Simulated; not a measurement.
## Electronic structure of CH₄N (SMILES C[NH]) (doublet) in real space

Input file:

```
crystal:
  periodic: [false, false, false]
  atoms:
    - {symbol: C, position_ang: [-0.337580, -0.836004, -2.078028]}
    - {symbol: N, position_ang: [0.190814, -0.543739, -3.376882]}
    - {symbol: H, position_ang: [0.466426, -1.017453, -1.317706]}
    - {symbol: H, position_ang: [-0.979253, -0.010642, -1.703820]}
    - {symbol: H, position_ang: [-0.945957, -1.777844, -2.063051]}
    - {symbol: H, position_ang: [0.771483, -1.369419, -3.637157]}
basis:
  gaussian:
    orbitals: def2-TZVPD
magnetization:
  spin_polarized: true
  initial_magnetization: 1
hamiltonian:
  xc: {name: PBE0}
output:
  forces: true
  orbitals: {seedname: orbitals}
```

Launched as:

```sh
dft run input.yaml --threads 1 --pin off --max-ram 2610MiB --events-out events.jsonl --progress --plain --runs-dir runs
```

Geometry: PBE-D3(BJ)/def2-SVP.

Method: isolated molecule in a Gaussian basis; Kohn-Sham density functional theory, functional PBE0.

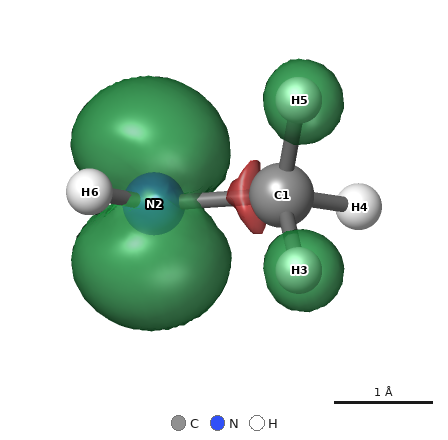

Figure 1. Isosurfaces of the spin density at +0.04 (green) and −0.04 e/Å³ (red), seen from one side.

**Describe the spin distribution.**

The unpaired spin (1 electron) lies mostly on N2 (about 0.8), in electrons by Hirshfeld's partition.

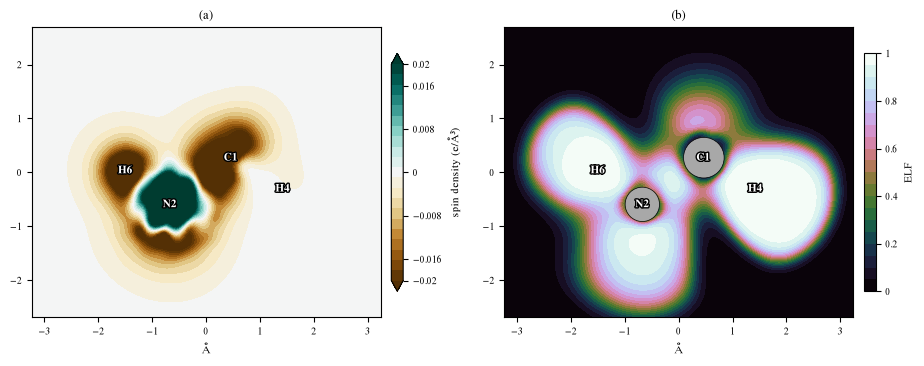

Figure 2. (a) spin density (α minus β); (b) ELF on the plane of atoms C1, N2 and H6. Grey discs cover the atomic cores in the ELF map.

**Read the bonding off the picture.**

- The plane passes through C, N and H nuclei.
- C–N (1.43 Å): the ELF peaks at about 0.95 between the atoms; localised, covalent bonding.
- N–H (1.04 Å): the ELF climbs to about 1 towards the hydrogen, as it does in any bond to H (a covalent bond by its length).
- C–H (1.11 Å): the ELF climbs to about 1 towards the hydrogen (a covalent bond by its length).
- The ELF also peaks beside N2, away from the bonds: non-bonding electrons, paired or unpaired.

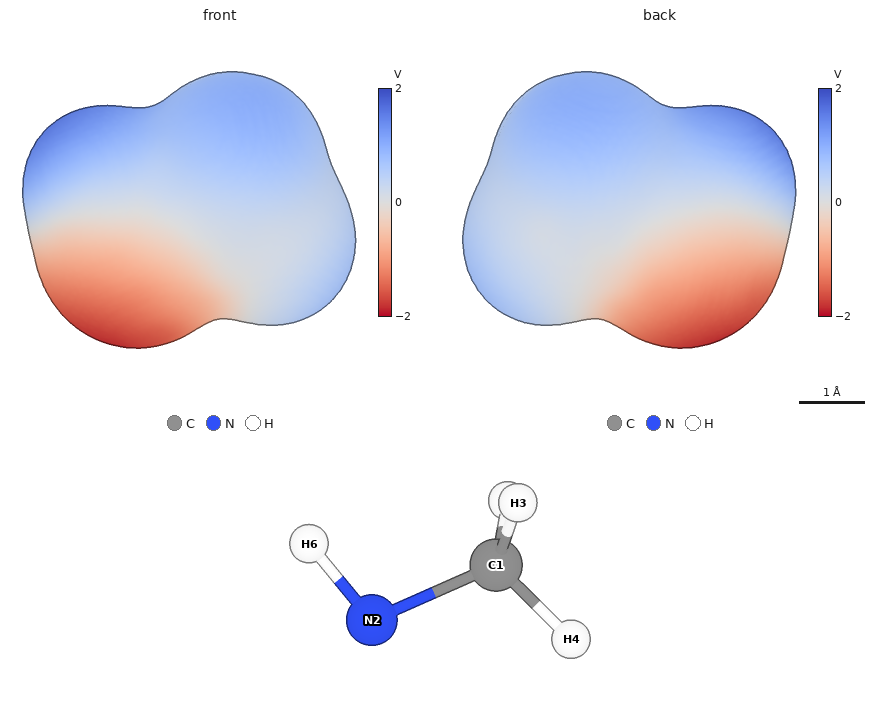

Figure 3. The electrostatic potential painted on the density surface at 0.002 e/bohr³, seen from the front and from behind; red is negative and blue positive. The bare structure is drawn below in the same view.

**Where is the surface potential most negative and most positive?**

The most negative region (about −1.8 V) lies over N2, the most positive (about +1.5 V) over H6. N2 is a likely acceptor of a hydrogen bond.

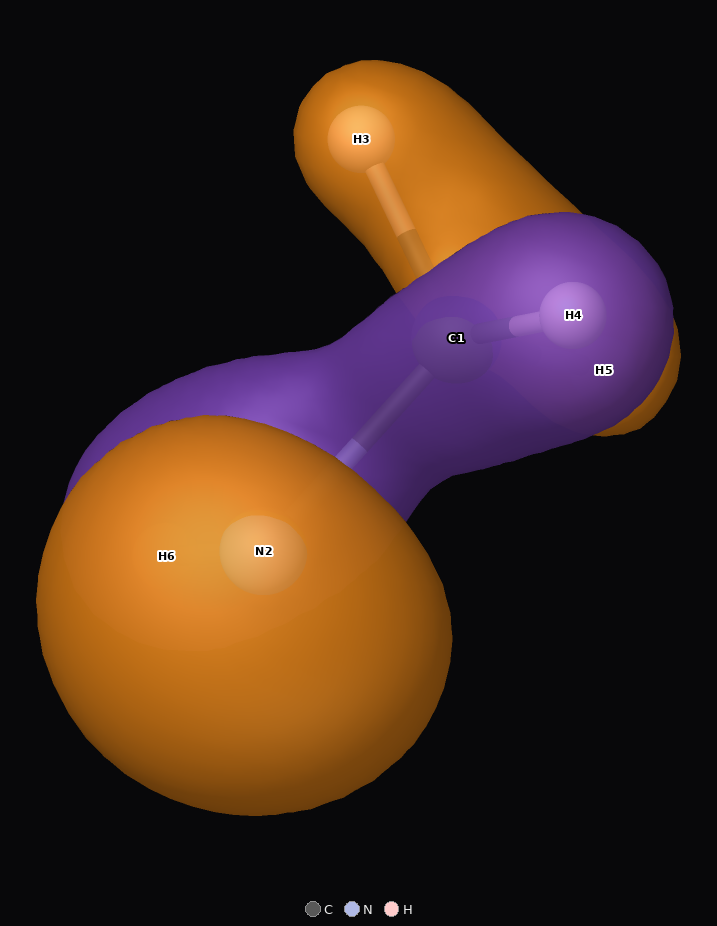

Figure 4. The HOMO (β) at ±0.15 Å⁻³ᐟ² (orange and purple are the two phases), seen at an oblique angle.

**What is the character of this orbital?**

Its weight (Hirshfeld) is mainly on N2 (about 65 %), C1 (about 15 %) and H6 (about 10 %); largely a lone pair of N2. Its energy is −7.81 eV.

Run time: the run behind this (6 atoms in its input) took 6.3 s (wall time) on one thread of AMD EPYC (Zen 3). The host was shared with other jobs. The program was a development build.
